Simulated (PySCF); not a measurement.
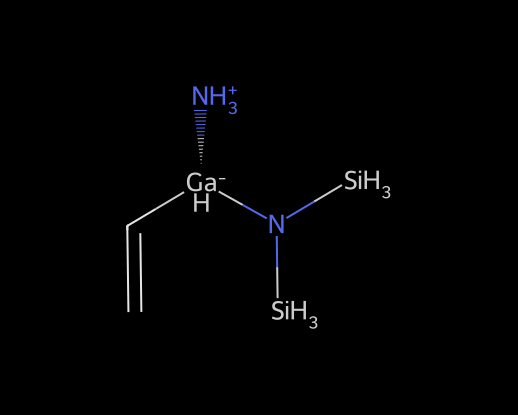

A structural formula.

> Write the SMILES.

C=[CH][Ga@H-]([NH3+])[N]([SiH3])[SiH3]

> Give the formula, hydrogens included.

C2H13GaN2Si2.

> An optimisation with PBE0-D3(BJ)/def2-SVP gave a structure of which point group?

C1.

The parts below concern this one geometry. Atoms keep their numbers from picture to picture. The geometry was computed by an optimisation with PBE0-D3(BJ)/def2-SVP. No frequency run is at hand to confirm it as a minimum.

Shape

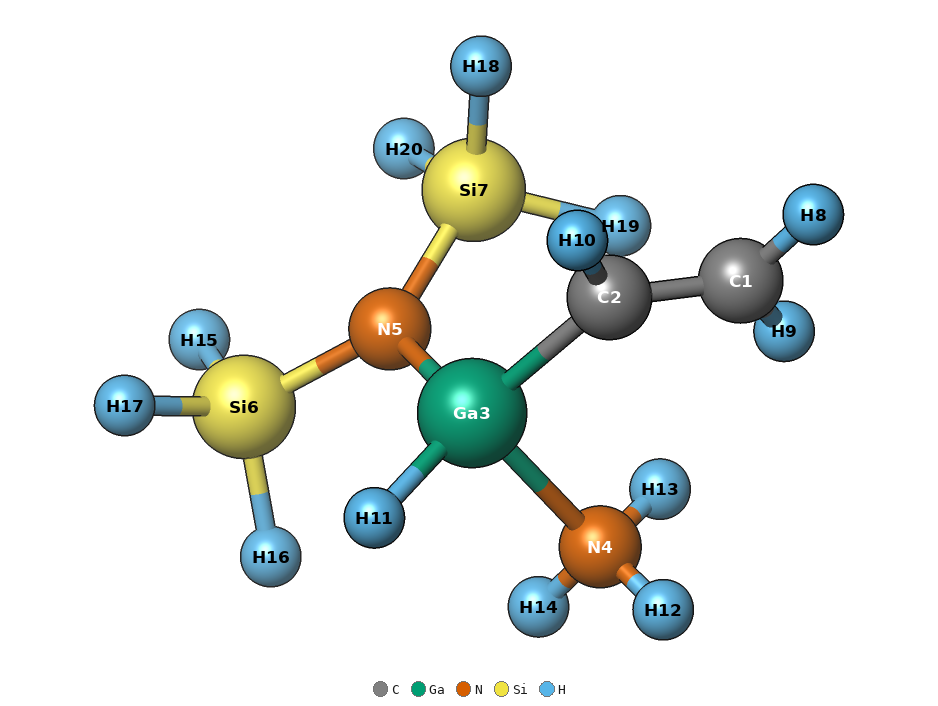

The atoms are numbered. No frequency run is at hand to confirm it as a minimum.

List the bonds and their lengths. Leave out bonds to hydrogen.

| bond | length (Å) |
| --- | --- |
| C1–C2 | 1.339 |
| C2–Ga3 | 1.970 |
| Ga3–N4 | 2.130 |
| Ga3–N5 | 1.915 |
| N5–Si6 | 1.729 |
| N5–Si7 | 1.730 |

Excitation

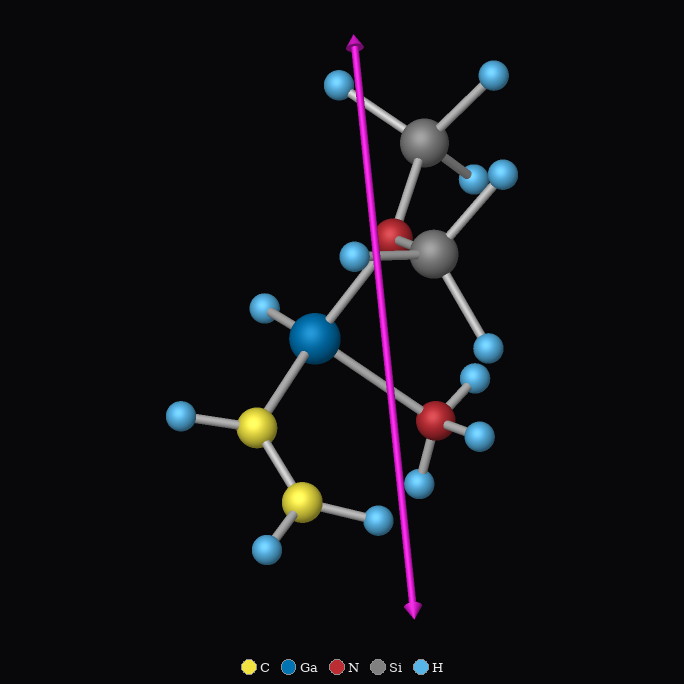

The double arrow shows the direction of the transition dipole to excited singlet state 5 (its length means nothing). No frequency run is at hand to confirm it as a minimum. Method: TDDFT CAM-B3LYP/def2-SVPD, vertical, IEF-PCM chloroform (non-equilibrium linear response), core orbitals frozen in the response (PySCF 2.14.0).

> Where does the transition lie, and how strong is it?

6.79 eV (183 nm), oscillator strength 0.31, mainly HOMO−1 → LUMO+1 (weight 0.79); transition dipole 3.50 D.

Charges

The questions are on Mulliken charges. No frequency run is at hand to confirm it as a minimum. Method: PBE0/pcSseg-1 in chloroform (IEF-PCM) (PySCF 2.14.0).

List the Mulliken charges.

```tsv
atom	value (e)
C1	−0.20
C2	−0.59
Ga3	1.01
N4	−0.50
N5	−1.17
Si6	0.63
Si7	0.62
H8	0.12
H9	0.11
H10	0.12
H11	−0.14
H12	0.23
H13	0.24
H14	0.24
H15	−0.12
H16	−0.14
H17	−0.11
H18	−0.11
H19	−0.14
H20	−0.12
```

NMR shielding

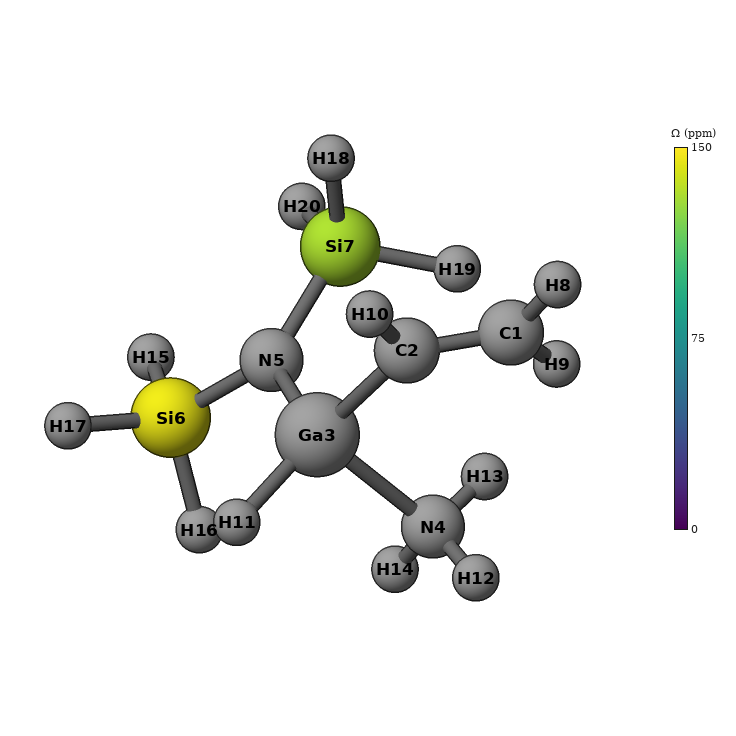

The Si atoms are coloured by the span of their shielding tensor. No frequency run is at hand to confirm it as a minimum. Properties computed with GIAO PBE0/pcSseg-1 NMR shielding, non-relativistic, IEF-PCM chloroform (PySCF 2.14.0). Principal shieldings σ11 ≤ σ22 ≤ σ33, span Ω = σ33 − σ11, skew κ = 3(σiso − σ22)/Ω.

> Which Si atom has the most anisotropic shielding?

Si6, with a span of 145 ppm.

Give the shielding tensors of the Si atoms.

```csv
atom,σ11,σ22,σ33,σiso,Ω,κ
Si6,341.8,365.8,486.7,398.1,144.9,0.67
Si7,348.6,372.6,479.3,400.2,130.7,0.63
```

Shieldings and span in ppm.

Mulliken values depend strongly on the basis set and can even reverse the polarity of a bond.

Wall-clock times with 20 atoms in the input: PBE0/pcSseg-1 NMR shielding, 56 s; TDDFT CAM-B3LYP/def2-SVPD, 1.7 min; PBE0-D3(BJ)/def2-SVP geometry optimisation, 7.9 min. They ran on one thread (processor not recorded). The times give a sense of scale, and aren't a controlled comparison.
